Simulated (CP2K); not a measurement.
# PBE/DZVP-MOLOPT-SR-GTH (core potential) run of CH5AlO2 (SMILES C[Al](O)O)

What is the vertical ionisation energy of CH5AlO2 at PBE/DZVP-MOLOPT-SR-GTH (core potential)? 

The calculation is run with CP2K 2026.2.

1 further run of the same task is left out (set aside as unsound or not needed).

## 1. The system as given

CH5AlO2 has 9 atoms, charge 0, and is taken as a singlet. SMILES: `C[Al](O)O`. Geometry: relaxed at PBE0-D4/def2-TZVP. This is one conformer, not always the lowest.

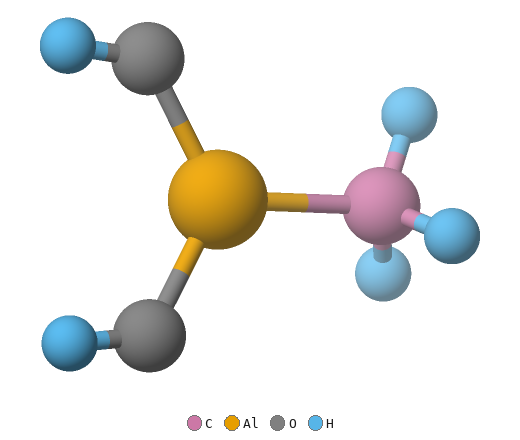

The structure, seen from a chosen angle (carbon pink, aluminium amber, oxygen grey, hydrogen blue).

## 2. The energy at PBE/DZVP-MOLOPT-SR-GTH (core potential)

The input, gas.inp:

```
&global
    project gas
    run_type ENERGY
    print_level MEDIUM
&end global
&force_eval
    method QUICKSTEP
    &dft
        basis_set_file_name BASIS_MOLOPT
        potential_file_name GTH_POTENTIALS
        charge 0
        multiplicity 1
        ! Quickstep
        &qs
            method GPW
            eps_default 1.0E-10
        &end qs
        ! plane-wave cutoff in Ry
        &mgrid
            cutoff 400
            rel_cutoff 50
            ngrids 4
        &end mgrid
        &poisson
            periodic NONE
            poisson_solver MULTIPOLE
        &end poisson
        &scf
            scf_guess ATOMIC
            eps_scf 1.0E-06
            max_scf 100
            added_mos 3
            &diagonalization
                algorithm STANDARD
            &end diagonalization
            &mixing
                method BROYDEN_MIXING
                alpha 0.3
                nbuffer 8
            &end mixing
        &end scf
        &xc
            &xc_functional PBE
            &end xc_functional
        &end xc
        &print
            &moments
                periodic F
                reference COM
                max_moment 1
            &end moments
            &mo ON
                energies T
                occupation_numbers T
                ndigits 6
                &each
                    qs_scf 0
                &end each
                add_last NUMERIC
            &end mo
            &hirshfeld OFF
            &end hirshfeld
        &end print
    &end dft
    &subsys
        &cell
            abc [angstrom] 9 11.3 11.4
            periodic NONE
        &end cell
        &coord
            UNIT bohr
            C     -0.0474510     2.0972558    -1.9541469
            Al    -0.0024377    -0.5724169     0.5397625
            O      1.8098663    -3.1612661    -0.0126990
            O     -1.7645129    -0.2485935     3.2014606
            H     -0.4289111     1.3461464    -3.8404904
            H     -1.4752147     3.5215235    -1.5188485
            H      1.7873786     3.0447267    -2.0497859
            H      1.9810566    -4.5775214     1.0909767
            H     -1.8597551    -1.4498924     4.5437709
        &end coord
        &topology
            &center_coordinates
            &end center_coordinates
        &end topology
        &kind C
            basis_set DZVP-MOLOPT-SR-GTH-q4
            potential GTH-PBE-q4
        &end kind
        &kind Al
            basis_set DZVP-MOLOPT-SR-GTH-q3
            potential GTH-PBE-q3
        &end kind
        &kind O
            basis_set DZVP-MOLOPT-SR-GTH-q6
            potential GTH-PBE-q6
        &end kind
        &kind H
            basis_set DZVP-MOLOPT-SR-GTH-q1
            potential GTH-PBE-q1
        &end kind
    &end subsys
&end force_eval
```

The run is started by

```console
$ OMP_NUM_THREADS=1 cp2k.psmp -i gas.inp -o gas.out
```

Output, shortened:

```text
CP2K| version string:                                       CP2K version 2026.2
[...]
 GLOBAL| Method name                                                        CP2K
[...]
 GLOBAL| Run type                                                         ENERGY
[...]
 DFT| Spin restricted Kohn-Sham (RKS) calculation                            RKS
 DFT| Multiplicity                                                             1
[...]
 DFT| Charge                                                                   0
[...]
 FUNCTIONAL| PBE:
 QS| Method:                                                                 GPW
[...]
 QS| Density cutoff [a.u.]:                                                200.0
[...]
 QS| Relative density cutoff [a.u.]:                                        25.0
[...]
                             - Atoms:                                          9
[...]
                             - Spherical basis functions:                     77
[...]
 Number of electrons:                                                         24
[...]
     1 NoMix/Diag. 0.30E+00    2.5     1.28280507       -42.0222048208 -4.20E+01
[...]
    19 Broy./Diag. 0.30E+00    4.5     0.00000057       -42.8635686592 -5.56E-06
  *** SCF run converged in    19 steps ***
[...]
  Overlap energy of the core charge distribution:               0.00000094668648
  Self energy of the core charge distribution:               -109.08168771458747
  Core Hamiltonian energy:                                     31.83284053529999
  Hartree energy:                                              45.81300892577813
  Exchange-correlation energy:                                -11.42773135237646
  Total energy:                                               -42.86356865919934
[...]
                     Mulliken Population Analysis
 #  Atom  Element  Kind  Atomic population                           Net charge
       1     C        1          4.423086                             -0.423086
       2     Al       2          2.100935                              0.899065
       3     O        3          6.458414                             -0.458414
       4     O        3          6.457365                             -0.457365
       5     H        4          0.930346                              0.069654
       6     H        4          0.928974                              0.071026
       7     H        4          0.930843                              0.069157
       8     H        4          0.885088                              0.114912
       9     H        4          0.884950                              0.115050
 # Total charge                             24.000000                 -0.000000
[...]
  Dipole moment [Debye]
    X=  0.3793630E-01 Y= -0.1052756E+01 Z=  0.9854177E+00  Total=      1.4424916
 ENERGY| Total FORCE_EVAL ( QS ) energy [hartree]            -42.863568659199345
[...]
```

Wall time 73 s (1 thread of Intel Xeon at 2.70GHz, shared host); peak memory 1.7 GiB.

## 3. The doublet cation

The input, job.inp:

```
&GLOBAL
   PROJECT job
   RUN_TYPE ENERGY
   PRINT_LEVEL MEDIUM
&END GLOBAL

&FORCE_EVAL
   METHOD Quickstep
   &DFT
      BASIS_SET_FILE_NAME BASIS_MOLOPT
      POTENTIAL_FILE_NAME GTH_POTENTIALS
      CHARGE 1
      MULTIPLICITY 2
      UKS T
      &QS
         METHOD GPW
         EPS_DEFAULT 1.0E-10
      &END QS
      &MGRID
         CUTOFF 400
         REL_CUTOFF 50
         NGRIDS 4
      &END MGRID
      &POISSON
         PERIODIC NONE
         POISSON_SOLVER MULTIPOLE
      &END POISSON
      &SCF
         SCF_GUESS ATOMIC
         EPS_SCF 1.0E-05
         MAX_SCF 40
         &OT
            MINIMIZER DIIS
            PRECONDITIONER FULL_ALL
         &END OT
         &OUTER_SCF
            EPS_SCF 1.0E-05
            MAX_SCF 2
         &END OUTER_SCF
      &END SCF
      &XC
         &XC_FUNCTIONAL PBE
         &END XC_FUNCTIONAL
      &END XC
      &PRINT
         &MOMENTS
            PERIODIC F
            REFERENCE COM
            MAX_MOMENT 1
         &END MOMENTS
         &MO_CUBES
            NLUMO 2
            NHOMO -1
            WRITE_CUBE F
         &END MO_CUBES
         &HIRSHFELD OFF
         &END HIRSHFELD
      &END PRINT
   &END DFT
   &SUBSYS
      &CELL
         ABC 9 11.3 11.4
         PERIODIC NONE
      &END CELL
      &COORD
         SCALED T
         C    0.49364389   0.62294027   0.39296754
         Al   0.49629056   0.49791991   0.50873246
         O    0.60284944   0.37668451   0.48308772
         O    0.39268500   0.51308451   0.63228596
         H    0.47121500   0.58776593   0.30540526
         H    0.40969500   0.68963850   0.41317368
         H    0.60152722   0.66731018   0.38852807
         H    0.61291500   0.31036150   0.53431930
         H    0.38708500   0.45682788   0.69459474
      &END COORD
      &KIND C
         BASIS_SET DZVP-MOLOPT-SR-GTH-q4
         POTENTIAL GTH-PBE-q4
      &END KIND
      &KIND Al
         BASIS_SET DZVP-MOLOPT-SR-GTH-q3
         POTENTIAL GTH-PBE-q3
      &END KIND
      &KIND O
         BASIS_SET DZVP-MOLOPT-SR-GTH-q6
         POTENTIAL GTH-PBE-q6
      &END KIND
      &KIND H
         BASIS_SET DZVP-MOLOPT-SR-GTH-q1
         POTENTIAL GTH-PBE-q1
      &END KIND
   &END SUBSYS
&END FORCE_EVAL
```

The run is started by

```console
$ OMP_NUM_THREADS=1 cp2k.psmp -i job.inp -o job.out
```

Output, shortened:

```text
CP2K| version string:                                       CP2K version 2026.2
[...]
 GLOBAL| Method name                                                        CP2K
[...]
 GLOBAL| Run type                                                         ENERGY
[...]
 DFT| Spin unrestricted (spin-polarized) Kohn-Sham calculation               UKS
 DFT| Multiplicity                                                             2
[...]
 DFT| Charge                                                                   1
[...]
 FUNCTIONAL| PBE:
 QS| Method:                                                                 GPW
[...]
 QS| Density cutoff [a.u.]:                                                200.0
[...]
 QS| Relative density cutoff [a.u.]:                                        25.0
[...]
                             - Atoms:                                          9
[...]
                             - Spherical basis functions:                     77
[...]
 Number of electrons:                                                         12
[...]
     1 OT DIIS     0.15E+00    5.0     0.10011922       -39.6076857094 -3.96E+01
[...]
    20 OT DIIS     0.15E+00    6.1     0.00000525       -42.4817209295 -7.50E-07
  *** SCF run converged in    20 steps ***
[...]
  Overlap energy of the core charge distribution:               0.00000094668661
  Self energy of the core charge distribution:               -109.08168771458747
  Core Hamiltonian energy:                                     31.55217383622860
  Hartree energy:                                              46.13444183853228
  Exchange-correlation energy:                                -11.08664983636149
  Total energy:                                               -42.48172092950146
[...]
  Dipole moment [Debye]
    X=  0.4365828E-01 Y= -0.4334139E+00 Z=  0.4042536E+00  Total=      0.5942849
[...]
 HOMO - LUMO gap [eV] :    0.046000
 ENERGY| Total FORCE_EVAL ( QS ) energy [hartree]            -42.481720929501464
[...]
```

It took 6.1 min on 1 thread of Intel Xeon at 2.70GHz, shared host; peak memory 1.2 GiB.

## 4. Results

Level: PBE/DZVP-MOLOPT-SR-GTH (core potential).

| quantity | value |
| --- | --- |
| singlet CH5AlO2: total energy | -42.86357 Eh |
| singlet CH5AlO2: dipole moment | 1.44 D |
| singlet CH5AlO2: HOMO energy | -7.16 eV |
| singlet CH5AlO2: LUMO energy | -0.43 eV |
| singlet CH5AlO2: HOMO–LUMO gap | 6.73 eV |
| doublet cation: total energy | -42.48172 Eh |
| doublet cation: HOMO energy (highest over α and β) | -13.62 eV |
| doublet cation: LUMO energy (lowest over α and β) | -13.57 eV |
| doublet cation: ⟨S²⟩ | 0.754 |
| vertical ionisation energy (to the doublet cation) | 10.391 eV |

**Reading.** The vertical ionisation energy comes to 10.39 eV (240 kcal/mol). −ε(HOMO) before ionisation, 7.16 eV, is 3.23 eV below this ionisation energy.
